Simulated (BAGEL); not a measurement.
# B3N3H6 (borazine): HF/STO-3G (density fitting with cc-pvqz-jkfit)

Aim: the energy change on altering one bond length of B3N3H6 (borazine) at HF/STO-3G (density fitting with cc-pvqz-jkfit), from 2 runs. 

Program for the calculation: BAGEL 1.2.2.

6 further runs of the same task are left out: 5 that didn't finish, 1 set aside as unsound or not needed.

## (1) The system as given

B3N3H6 has 12 atoms, charge 0, and is taken as a singlet. As SMILES, `B1NBNBN1`. The coordinates come from a PBE0-D4/def2-TZVP relaxation. This is one conformer, not always the lowest.

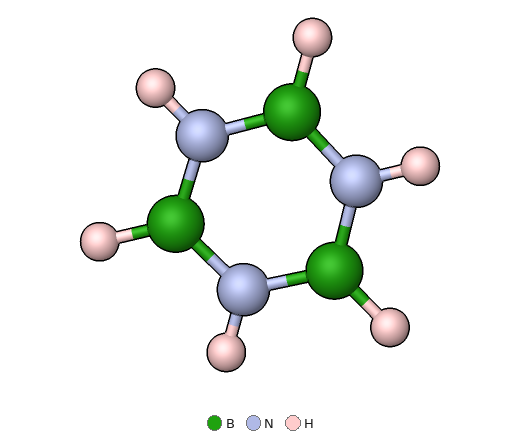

The structure, seen from a chosen angle (boron green, nitrogen light blue, hydrogen pink).

## (2) A single-point energy at HF/STO-3G (density fitting with cc-pvqz-jkfit)

Input file hf.json:

```json
{ "bagel" : [

{
  "title" : "molecule",
  "basis" : "sto-3g",
  "df_basis" : "cc-pvqz-jkfit",
  "angstrom" : true,
  "geometry" : [
    { "atom" : "B", "xyz" : [      -0.725600,      -1.223220,       0.253660 ] },
    { "atom" : "N", "xyz" : [       0.524170,      -0.956610,       0.883320 ] },
    { "atom" : "B", "xyz" : [       1.265120,       0.238610,       0.655490 ] },
    { "atom" : "N", "xyz" : [       0.704960,       1.188460,      -0.246430 ] },
    { "atom" : "B", "xyz" : [      -0.539530,       0.984630,      -0.909140 ] },
    { "atom" : "N", "xyz" : [      -1.229160,      -0.231820,      -0.636840 ] },
    { "atom" : "H", "xyz" : [      -1.326890,      -2.236960,       0.463830 ] },
    { "atom" : "H", "xyz" : [       0.899850,      -1.642240,       1.516360 ] },
    { "atom" : "H", "xyz" : [       2.313570,       0.436330,       1.198680 ] },
    { "atom" : "H", "xyz" : [       1.210210,       2.040210,      -0.423070 ] },
    { "atom" : "H", "xyz" : [      -0.986620,       1.800580,      -1.662600 ] },
    { "atom" : "H", "xyz" : [      -2.110080,      -0.397960,      -1.093280 ] }
  ]
},

{ "title" : "hf" },

{ "title" : "print", "file" : "orbitals.molden", "orbitals" : true }

]}
```

Command:

```console
$ BAGEL_NUM_THREADS=1 BAGEL hf.json > hf.out
```

What it wrote:

```text
* using 1 threads per process

  ===============================================================
  ===============================================================

  *** Geometry ***

  { "atom" : "B", "xyz" : [     -1.371185,     -2.311551,      0.479348 ] },
  { "atom" : "N", "xyz" : [      0.990538,     -1.807731,      1.669233 ] },
  { "atom" : "B", "xyz" : [      2.390730,      0.450908,      1.238697 ] },
  { "atom" : "N", "xyz" : [      1.332181,      2.245864,     -0.465685 ] },
  { "atom" : "B", "xyz" : [     -1.019564,      1.860681,     -1.718026 ] },
  { "atom" : "N", "xyz" : [     -2.322776,     -0.438076,     -1.203453 ] },
  { "atom" : "H", "xyz" : [     -2.507459,     -4.227242,      0.876512 ] },
  { "atom" : "H", "xyz" : [      1.700470,     -3.103384,      2.865505 ] },
  { "atom" : "H", "xyz" : [      4.372014,      0.824544,      2.265177 ] },
  { "atom" : "H", "xyz" : [      2.286965,      3.855438,     -0.799486 ] },
  { "atom" : "H", "xyz" : [     -1.864442,      3.402603,     -3.141859 ] },
  { "atom" : "H", "xyz" : [     -3.987473,     -0.752035,     -2.066000 ] },

  Number of auxiliary basis functions:      942

  Since a DF basis is specified, we compute 2- and 3-index integrals:
    o Being stored without compression. Storage requirement is 0.010 GB

  Number of basis functions:       36
  Number of electrons      :       42

    * METHOD: MOLECULE                             0.48

  *** RHF ***

  === Nuclear Repulsion ===
   198.4917023240

      * DIIS with orbital gradients will be used.

  === RHF iteration (sto-3g) ===
      0       -238.07744709          0.01132899           0.04
      1       -238.13981200          0.00314139           0.04
      2       -238.14441222          0.00085551           0.03
      3       -238.14480008          0.00005239           0.03
      4       -238.14480227          0.00001532           0.03
      5       -238.14480249          0.00000266           0.03
      6       -238.14480250          0.00000031           0.03
      7       -238.14480250          0.00000004           0.03
      8       -238.14480250          0.00000001           0.03
    * SCF iteration converged.

    * Permanent dipole moment:
           (    0.000014,    -0.000022,     0.000030) a.u.

    * METHOD: HF                                   0.40

    * METHOD: PRINT                                0.00

  ===============================================================
```

Run time: 1 s. Hardware: 1 thread of AMD EPYC 9R45 (Zen 5), shared host; peak memory 0.1 GiB.

## (3) The distorted shape

Input file input.json:

```json
{ "bagel": [

{
  "title": "molecule",
  "basis": "sto-3g",
  "df_basis": "cc-pvqz-jkfit",
  "angstrom": true,
  "geometry": [
    { "atom": "B", "xyz": [      -0.424937,      -0.716319,       0.148569 ] },
    { "atom": "N", "xyz": [       0.824833,      -0.449709,       0.778229 ] },
    { "atom": "B", "xyz": [       1.565783,       0.745511,       0.550399 ] },
    { "atom": "N", "xyz": [       1.005623,       1.695361,      -0.351521 ] },
    { "atom": "B", "xyz": [      -0.238867,       1.491531,      -1.014231 ] },
    { "atom": "N", "xyz": [      -0.928497,       0.275081,      -0.741931 ] },
    { "atom": "H", "xyz": [      -1.326890,      -2.236960,       0.463830 ] },
    { "atom": "H", "xyz": [       1.200513,      -1.135339,       1.411269 ] },
    { "atom": "H", "xyz": [       2.614233,       0.943231,       1.093589 ] },
    { "atom": "H", "xyz": [       1.510873,       2.547111,      -0.528161 ] },
    { "atom": "H", "xyz": [      -0.685957,       2.307481,      -1.767691 ] },
    { "atom": "H", "xyz": [      -1.809417,       0.108941,      -1.198371 ] }
  ]
},

{
  "title": "hf"
},

{
  "title": "print",
  "file": "orbitals.molden",
  "orbitals": true
}

]}
```

Command:

```console
$ BAGEL_NUM_THREADS=1 BAGEL input.json > input.out
```

What it wrote:

```text
* using 1 threads per process

  ===============================================================
  ===============================================================

  *** Geometry ***

  { "atom" : "B", "xyz" : [     -0.803015,     -1.353647,      0.280755 ] },
  { "atom" : "N", "xyz" : [      1.558708,     -0.849827,      1.470640 ] },
  { "atom" : "B", "xyz" : [      2.958901,      1.408812,      1.040103 ] },
  { "atom" : "N", "xyz" : [      1.900352,      3.203768,     -0.664278 ] },
  { "atom" : "B", "xyz" : [     -0.451393,      2.818585,     -1.916619 ] },
  { "atom" : "N", "xyz" : [     -1.754605,      0.519828,     -1.402046 ] },
  { "atom" : "H", "xyz" : [     -2.507459,     -4.227242,      0.876512 ] },
  { "atom" : "H", "xyz" : [      2.268641,     -2.145480,      2.666912 ] },
  { "atom" : "H", "xyz" : [      4.940184,      1.782448,      2.066584 ] },
  { "atom" : "H", "xyz" : [      2.855136,      4.813342,     -0.998080 ] },
  { "atom" : "H", "xyz" : [     -1.296271,      4.360507,     -3.340452 ] },
  { "atom" : "H", "xyz" : [     -3.419303,      0.205869,     -2.264593 ] },

  Number of auxiliary basis functions:      942

  Since a DF basis is specified, we compute 2- and 3-index integrals:
    o Being stored without compression. Storage requirement is 0.010 GB

  Number of basis functions:       36
  Number of electrons      :       42

    * METHOD: MOLECULE                             0.49

  *** RHF ***

  === Nuclear Repulsion ===
   196.7424937762

      * DIIS with orbital gradients will be used.

  === RHF iteration (sto-3g) ===
      0       -237.93970431          0.01208365           0.04
      1       -238.01327457          0.00336896           0.03
      2       -238.01857683          0.00097344           0.04
      3       -238.01906892          0.00008001           0.04
      4       -238.01907204          0.00002488           0.04
      5       -238.01907240          0.00000797           0.03
      6       -238.01907244          0.00000233           0.03
      7       -238.01907244          0.00000064           0.03
      8       -238.01907244          0.00000014           0.03
      9       -238.01907244          0.00000004           0.04
     10       -238.01907244          0.00000001           0.03
     11       -238.01907244          0.00000000           0.03
    * SCF iteration converged.

    * Permanent dipole moment:
           (   -0.149512,    -0.252111,     0.052296) a.u.

    * METHOD: HF                                   0.51

    * METHOD: PRINT                                0.00

  ===============================================================
```

It took 1.2 s on 1 thread of AMD EPYC 9R45 (Zen 5), shared host; peak memory 0.1 GiB.

## (4) What came out

Level: HF/STO-3G (density fitting with cc-pvqz-jkfit).

| quantity | value |
| --- | --- |
| first shape: total energy | -238.14480 Eh |
| first shape: dipole moment | 0.00 D |
| first shape: HOMO energy | -9.14 eV |
| first shape: LUMO energy | 8.67 eV |
| first shape: HOMO–LUMO gap | 17.82 eV |
| distorted shape: total energy | -238.01907 Eh |
| distorted shape: dipole moment | 0.76 D |
| distorted shape: HOMO energy | -8.37 eV |
| distorted shape: LUMO energy | 8.48 eV |
| distorted shape: HOMO–LUMO gap | 16.85 eV |
| energy change with the B1–H7 bond stretched from 1.197 to 1.796 Å | 3.421 eV |

What this shows: With the B1–H7 bond stretched from 1.197 to 1.796 Å the energy rises by 3.42 eV (79 kcal/mol). The first shape isn't relaxed at this level, so the change isn't measured from a minimum. The minimal basis adds a large error of its own.
